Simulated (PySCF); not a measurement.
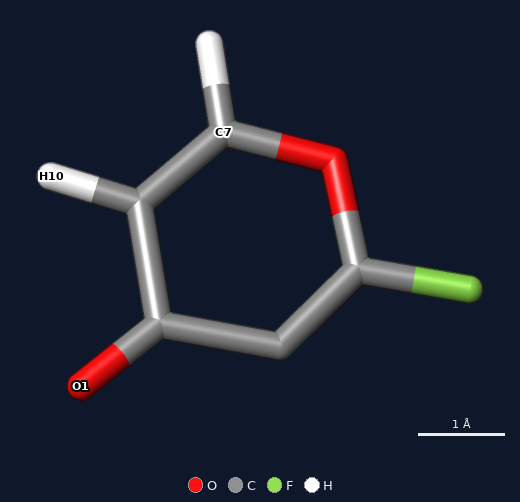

Figure 1. The input geometry (stick view, seen at a tilt; atoms are numbered from 1 in the order of the input).

**EPR calculation, with input and output: C₅H₂FO₂**

C₅H₂FO₂, multiplicity 2, computed with UKS B3LYP, pcH-1 on C F H O, non-relativistic, mean-field spin-orbit, GIAO (PySCF 2.14.0).

It belongs to a series of runs on one base structure; here: H removed from aryl C.

The input
```
{"job": {"kind": "epr", "basis": "pcH-1"}, "charge": 0, "multiplicity": 2}
O     -1.429320    -2.168918     0.080148
C     -0.647118    -1.253392     0.047612
C      0.786349    -1.256374     0.060783
C      1.537081    -0.165285     0.017964
F      2.861733    -0.157131     0.031934
O      1.058931     1.104249    -0.045749
C     -0.271749     1.206271    -0.059484
C     -1.108397     0.162139    -0.017647
H     -0.601061     2.235475    -0.108339
H     -2.177567     0.297620    -0.029750
```

The first line tells a small driver script what to run in PySCF; the rest is the geometry in Å.

Hardware: 1 CPU thread, shared host.

Run as:
```bash
OMP_NUM_THREADS=1 python <driver script> task.json out
```

Log
```
UKS, coarse grid
  cycle   1  E = -441.68467043  |g| = 7.68e-01
  cycle   2  E = -438.51343020  |g| = 2.25e+00
  cycle   3  E = -441.75067011  |g| = 5.82e-01
  cycle   4  E = -441.90369846  |g| = 1.49e-01
  cycle   5  E = -441.90432077  |g| = 1.47e-01
  cycle   6  E = -441.91363881  |g| = 3.32e-02
  cycle   7  E = -441.91411826  |g| = 9.33e-03
  cycle   8  E = -441.91415513  |g| = 2.65e-03
  cycle   9  E = -441.91416055  |g| = 1.33e-03
  cycle  10  E = -441.91416248  |g| = 5.53e-04
UKS, final grid
  cycle   1  E = -441.91418238  |g| = 7.82e-04
  cycle   2  E = -441.91418191  |g| = 1.51e-03
  cycle   3  E = -441.91418280  |g| = 2.08e-04
  cycle   4  E = -441.91418284  |g| = 1.43e-04
  cycle   5  E = -441.91418288  |g| = 9.14e-05
  cycle   6  E = -441.91418289  |g| = 2.05e-05
E = -441.91418289 Eh   <S^2> = 0.7567 (exact 0.7500)
g shifts (ppm)      1          2          3
  rmc          -169       -169       -169
  gc             42         14         20
  oz_so        -633        -37        600
  total        -761       -193        450
hyperfine (MHz)  atom isotope    a_iso     a_fc   dipolar eigenvalues
    0   17O      -1.62      -1.62     -6.69      1.97      4.72
    1   13C      -9.93      -9.93     -8.57     -4.42     12.99
    2   13C     358.53     358.53    -77.92    -61.83    139.75
    3   13C      -7.36      -7.36    -18.24     -0.45     18.69
    4   19F      66.54      66.54    -61.94    -19.90     81.85
    5   17O       0.23       0.23    -18.18      7.98     10.20
    6   13C       0.46       0.46     -2.72      0.57      2.15
    7   13C      49.56      49.56     -7.01     -6.54     13.55
    8    1H       8.65       8.65     -1.74     -0.73      2.47
    9    1H      24.09      24.09     -4.18     -1.68      5.86
```

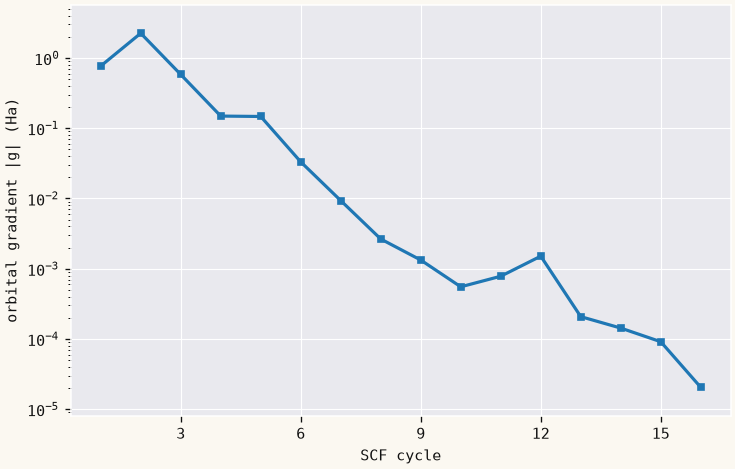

Figure 2. Convergence of the self-consistent field: orbital gradient |g| against the SCF cycle. All cycles printed in the log are drawn one after another.

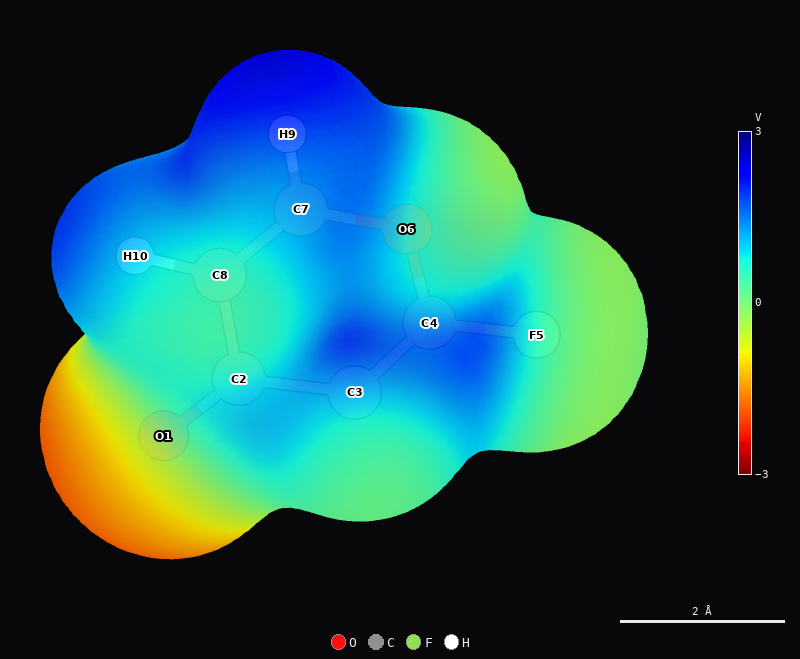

Figure 3. The molecular electrostatic potential painted on the density surface at 0.004 e/bohr³, seen at a tilt; red is negative and blue positive.

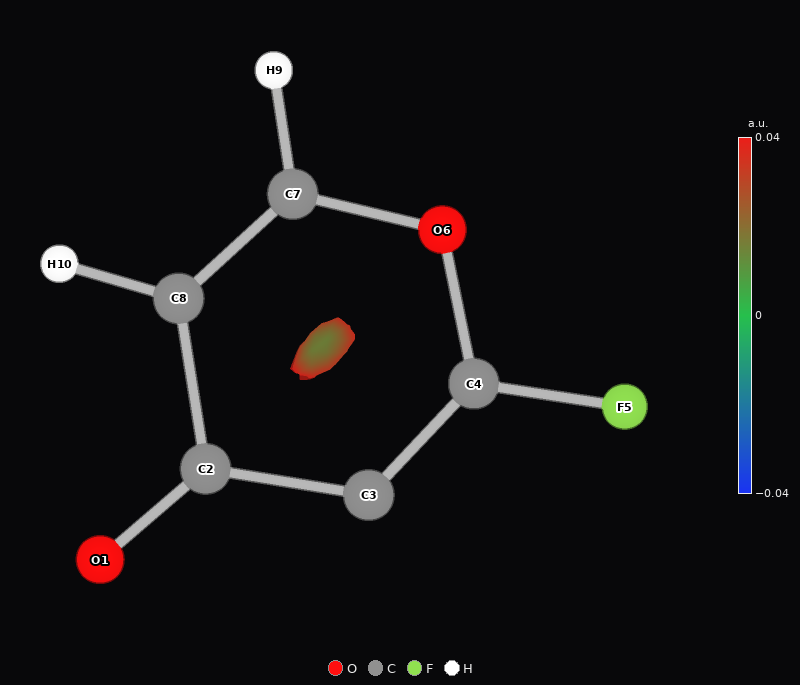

Figure 4. Non-covalent interaction (NCI) plot: the surface where the reduced density gradient is 0.6, for densities under 0.05 a.u., coloured by sign(λ₂)ρ; seen face on.

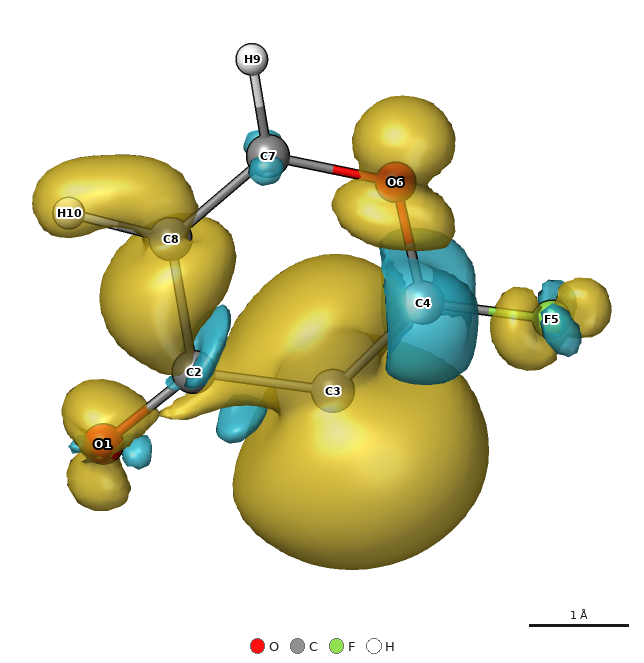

Figure 5. Isosurfaces of the spin density at +0.008 (yellow) and −0.008 e/Å³ (cyan), seen at a tilt. The unpaired spin (1 electron) lies mostly on C3 (about 0.8), in electrons by Hirshfeld's partition.

Summary

| quantity | value |
| --- | --- |
| outcome | converged |
| total energy | −441.914183 hartree |
| ⟨S²⟩ | 0.757 |
| isotropic g | 2.0022 |
| wall time | 38 s |
| peak memory | 0.78 GiB |

Hardware: one thread of Arm Neoverse V1. The machine was shared with other jobs.
